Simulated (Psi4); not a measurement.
# Single-point calculation of F2

The run: single-point calculation of F2. Method and program: MP2/6-311+G**, RHF (Psi4 1.11).

The geometry comes from this level: PBE0-D4/def2-TZVP.

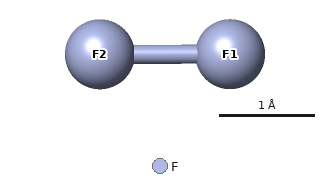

*The structure as given in the input (ball-and-stick view, seen on its broad side; atoms are numbered from 1 in the order of the input).*

## The input (run.py)
```python
import psi4

psi4.set_memory(1600000000)
psi4.set_num_threads(1)
psi4.set_output_file('output.dat', False)

m = psi4.geometry("""
0 1
F     -0.583900     0.212400    -0.295000
F      0.583900    -0.212400     0.295000
units angstrom
symmetry c1
""")

psi4.set_options({
    'puream': True,
    'scf_type': 'df',
    'num_frozen_docc': 2,
    'df_basis_scf': 'def2-universal-jkfit',
})

e_tot, wfn = psi4.energy('mp2/6-311+G**', molecule=m, return_wfn=True)
print(f'total energy {e_tot:.8f} hartree = {e_tot * 27.211386:.5f} eV')
for k, v in sorted(psi4.core.scalar_variables().items()):
    print(f'{k:45s} {v:18.10f}')
```

Command:
```bash
python run.py
```

## What the program printed
```
Psi4 1.11 release

   => Loading Basis Set <=

    Name: 6-311+G**
    Role: ORBITAL
    Keyword: BASIS

         ---------------------------------------------------------
                                   SCF
                              RHF Reference
                        1 Threads,   1525 MiB Core
         ---------------------------------------------------------

  ==> Geometry <==

    Molecular point group: c1
    Full point group: D_inf_h

    Geometry (in Angstrom), charge = 0, multiplicity = 1:

       Center              X                  Y                   Z               Mass
    ------------   -----------------  -----------------  -----------------  -----------------
         F           -0.687806637072     0.000000000000     0.000000000000    18.998403162730
         F            0.687806637072    -0.000000000000     0.000000000000    18.998403162730

  Running in c1 symmetry.

  Rotational constants: A = ************  B =      0.93781  C =      0.93781 [cm^-1]
  Rotational constants: A = ************  B =  28114.95415  C =  28114.95415 [MHz]
  Nuclear repulsion =   31.159450748216873

  Charge       = 0
  Multiplicity = 1
  Electrons    = 18
  Nalpha       = 9
  Nbeta        = 9

  ==> Algorithm <==

  SCF Algorithm Type is DF.
  DIIS enabled.
  MOM disabled.
  Fractional occupation disabled.
  Guess Type is SAD.
  Energy threshold   = 1.00e-08
  Density threshold  = 1.00e-08
  Integral threshold = 1.00e-12

  ==> Primary Basis <==

  Basis Set: 6-311+G**
    Blend: 6-311+G**
    Number of shells: 20
    Number of basis functions: 44
    Number of Cartesian functions: 46
    Spherical Harmonics?: true
    Max angular momentum: 2

   => Loading Basis Set <=

    Name: DEF2-UNIVERSAL-JKFIT
    Role: JKFIT
    Keyword: DF_BASIS_SCF

  ==> Integral Setup <==

  DFHelper Memory: AOs need 0.003 GiB; user supplied 1.118 GiB.
  SCF_SUBTYPE=INCORE selected. In-core MEM_DF algorithm will be used.
  Using in-core AOs.

  ==> MemDFJK: Density-Fitted J/K Matrices <==

    J tasked:                   Yes
    K tasked:                   Yes
    wK tasked:                   No
    Memory [MiB]:              1144
    Algorithm:                 Core
    Schwarz Cutoff:           1E-12
    Mask sparsity (%):       0.0000
    Fitting Condition:        1E-10

   => Auxiliary Basis Set <=

  Basis Set: DEF2-UNIVERSAL-JKFIT
    Blend: DEF2-UNIVERSAL-JKFIT
    Number of shells: 50
    Number of basis functions: 154
    Number of Cartesian functions: 186
    Spherical Harmonics?: true
    Max angular momentum: 4

  Minimum eigenvalue in the overlap matrix is 3.0832634342E-03.
  Reciprocal condition number of the overlap matrix is 7.4401565234E-04.
    Using symmetric orthogonalization.

  ==> Pre-Iterations <==

  SCF Guess: Superposition of Atomic Densities via on-the-fly atomic UHF (no occupation information).

   -------------------------
    Irrep   Nso     Nmo
   -------------------------
     A         44      44
   -------------------------
    Total      44      44
   -------------------------

  ==> Iterations <==

                           Total Energy        Delta E     RMS |[F,P]|

   @DF-RHF iter SAD:  -198.19737754022219   -1.98197e+02   0.00000e+00
   @DF-RHF iter   1:  -198.71035638824438   -5.12979e-01   6.43952e-03 DIIS/ADIIS
   @DF-RHF iter   2:  -198.73356971165168   -2.32133e-02   2.00978e-03 DIIS/ADIIS
   @DF-RHF iter   3:  -198.73521488706288   -1.64518e-03   3.99080e-04 DIIS/ADIIS
   @DF-RHF iter   4:  -198.73535148671672   -1.36600e-04   1.29767e-04 DIIS/ADIIS
   @DF-RHF iter   5:  -198.73536556849734   -1.40818e-05   1.80532e-05 DIIS
   @DF-RHF iter   6:  -198.73536586674498   -2.98248e-07   1.04691e-06 DIIS
   @DF-RHF iter   7:  -198.73536586737006   -6.25079e-10   8.35039e-08 DIIS
   @DF-RHF iter   8:  -198.73536586737720   -7.13385e-12   1.10546e-08 DIIS
   @DF-RHF iter   9:  -198.73536586737734   -1.42109e-13   5.95895e-10 DIIS
  Energy and wave function converged.

  ==> Post-Iterations <==

    Orbital Energies [Eh]
    ---------------------

    Doubly Occupied:

       1A    -26.433958     2A    -26.433689     3A     -1.793536
       4A     -1.494371     5A     -0.824147     6A     -0.824147
       7A     -0.769333     8A     -0.666399     9A     -0.666399

    Virtual:

      10A      0.088511    11A      0.225093    12A      0.280031
      13A      0.280031    14A      0.284069    15A      0.354648
      16A      0.354648    17A      0.364961    18A      0.531539
      19A      1.423671    20A      1.423671    21A      1.460992
      22A      1.556169    23A      1.556169    24A      1.592353
      25A      1.915033    26A      2.168273    27A      3.674806
      28A      3.902777    29A      3.902777    30A      4.105732
      31A      4.105732    32A      4.158169    33A      4.158169
      34A      4.398357    35A      4.398357    36A      5.134904
      37A      6.629057    38A      6.762620    39A      6.762620
      40A      6.838140    41A      6.838140    42A      7.223776
      43A     68.614342    44A     68.664972

    Final Occupation by Irrep:
              A
    DOCC [     9 ]
    NA   [     9 ]
    NB   [     9 ]

  @DF-RHF Final Energy:  -198.73536586737734

   => Energetics <=

    Nuclear Repulsion Energy =             31.1594507482168730
    One-Electron Energy =                -339.9776730983580819
    Two-Electron Energy =                 110.0828564827638445
    Total Energy =                       -198.7353658673773396

Computation Completed

Properties will be evaluated at   0.000000,   0.000000,   0.000000 [a0]

Properties computed using the SCF density matrix

 Multipole Moments:

 ------------------------------------------------------------------------------------
     Multipole            Electronic (a.u.)      Nuclear  (a.u.)        Total (a.u.)
 ------------------------------------------------------------------------------------

 L = 1.  Multiply by 2.5417464519 to convert [e a0] to [Debye]
 Dipole X            :         -0.0000000            0.0000000           -0.0000000
 Dipole Y            :         -0.0000000            0.0000000           -0.0000000
 Dipole Z            :         -0.0000000            0.0000000           -0.0000000
 Magnitude           :                                                    0.0000000

 ------------------------------------------------------------------------------------

	total time  =          1 seconds =       0.02 minutes

  //>>>>>>>>>>>>>>>>>>>>>>>>>>>>>>>>>>>//
  //               DFMP2               //
  //<<<<<<<<<<<<<<<<<<<<<<<<<<<<<<<<<<<//

   => Loading Basis Set <=

    Name: (6-311+G** AUX)
    Role: RIFIT
    Keyword: DF_BASIS_MP2

	 --------------------------------------------------------
	                          DF-MP2
	      2nd-Order Density-Fitted Moller-Plesset Theory
	              RMP2 Wavefunction,   1 Threads

	 --------------------------------------------------------

   => Auxiliary Basis Set <=

  Basis Set: (6-311+G** AUX)
    Blend: HEAVY-AUG-CC-PVTZ-RI
    Number of shells: 56
    Number of basis functions: 212
    Number of Cartesian functions: 272
    Spherical Harmonics?: true
    Max angular momentum: 4

	 --------------------------------------------------------
	                 NBF =    44, NAUX =   212
	 --------------------------------------------------------
	   CLASS    FOCC     OCC    AOCC    AVIR     VIR    FVIR
	   PAIRS       2       9       7      35      35       0
	 --------------------------------------------------------

	-----------------------------------------------------------
	 ==================> DF-MP2 Energies <====================
	-----------------------------------------------------------
	 Reference Energy          =    -198.7353658673773396 [Eh]
	 Singles Energy            =      -0.0000000000000000 [Eh]
	 Same-Spin Energy          =      -0.1113466751601126 [Eh]
	 Opposite-Spin Energy      =      -0.3178861023653865 [Eh]
	 Correlation Energy        =      -0.4292327775254991 [Eh]
	 Total Energy              =    -199.1645986449028385 [Eh]
	-----------------------------------------------------------
	 ================> DF-SCS-MP2 Energies <==================
	-----------------------------------------------------------
	 SCS Same-Spin Scale       =       0.3333333333333333 [-]
	 SCS Opposite-Spin Scale   =       1.2000000000000000 [-]
	 SCS Same-Spin Energy      =      -0.0371155583867042 [Eh]
	 SCS Opposite-Spin Energy  =      -0.3814633228384638 [Eh]
	 SCS Correlation Energy    =      -0.4185788812251680 [Eh]
	 SCS Total Energy          =    -199.1539447486024983 [Eh]
	-----------------------------------------------------------

	total time  =          0 seconds =       0.00 minutes
```

## Standard output
```
total energy -199.16459864 hartree = -5419.54477 eV
CURRENT CORRELATION ENERGY                         -0.4292327775
CURRENT ENERGY                                   -199.1645986449
CURRENT REFERENCE ENERGY                         -198.7353658674
CUSTOM SCS-MP2 CORRELATION ENERGY                  -0.4185788812
CUSTOM SCS-MP2 TOTAL ENERGY                      -199.1539447486
DD SOLVATION ENERGY                                 0.0000000000
HF KINETIC ENERGY                                 198.6305752034
HF POTENTIAL ENERGY                              -397.3659410708
HF TOTAL ENERGY                                  -198.7353658674
HF VIRIAL RATIO                                     2.0005275656
MP2 CORRELATION ENERGY                             -0.4292327775
MP2 DOUBLES ENERGY                                 -0.4292327775
MP2 OPPOSITE-SPIN CORRELATION ENERGY               -0.3178861024
MP2 SAME-SPIN CORRELATION ENERGY                   -0.1113466752
MP2 SINGLES ENERGY                                 -0.0000000000
MP2 TOTAL ENERGY                                 -199.1645986449
NUCLEAR REPULSION ENERGY                           31.1594507482
ONE-ELECTRON ENERGY                              -339.9776730984
PCM POLARIZATION ENERGY                             0.0000000000
PE ENERGY                                           0.0000000000
SCF ITERATION ENERGY                             -198.7353658674
SCF ITERATIONS                                      9.0000000000
SCF TOTAL ENERGY                                 -198.7353658674
SCS-MP2 CORRELATION ENERGY                         -0.4185788812
SCS-MP2 TOTAL ENERGY                             -199.1539447486
TWO-ELECTRON ENERGY                               110.0828564828
```

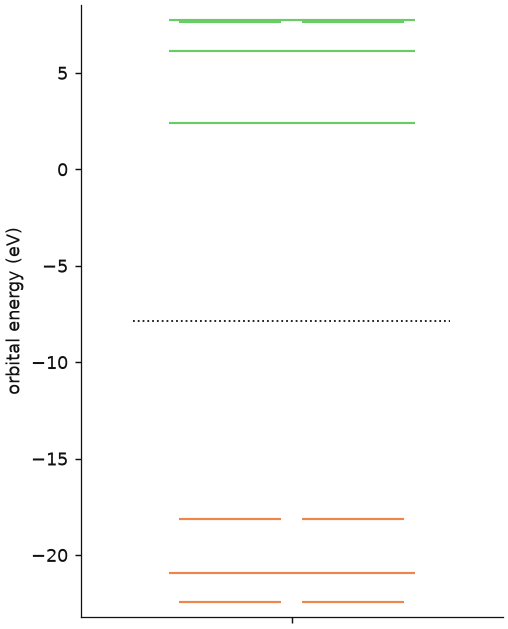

*Orbital energies near the frontier (SCF reference); the dotted line parts filled from empty levels, and levels within 0.02 eV of each other stand side by side.*

Highest filled −18.13 eV, lowest empty 2.41 eV, 20.54 eV apart.

## Results in brief

| quantity | value |
| --- | --- |
| outcome | converged |
| total energy | −199.164599 hartree |
| SCF energy | −198.735366 hartree |
| MP2 energy | −199.164599 hartree |
| correlation energy | −0.429233 hartree |
| basis functions | 44 |
| HOMO of the SCF reference | −18.13 eV |
| LUMO of the SCF reference | 2.41 eV |
| hardware | 1 thread of AMD EPYC (Zen 3), 24 GiB of memory available, shared host |
| wall time | 2.5 s |
| peak memory | 0.19 GiB |
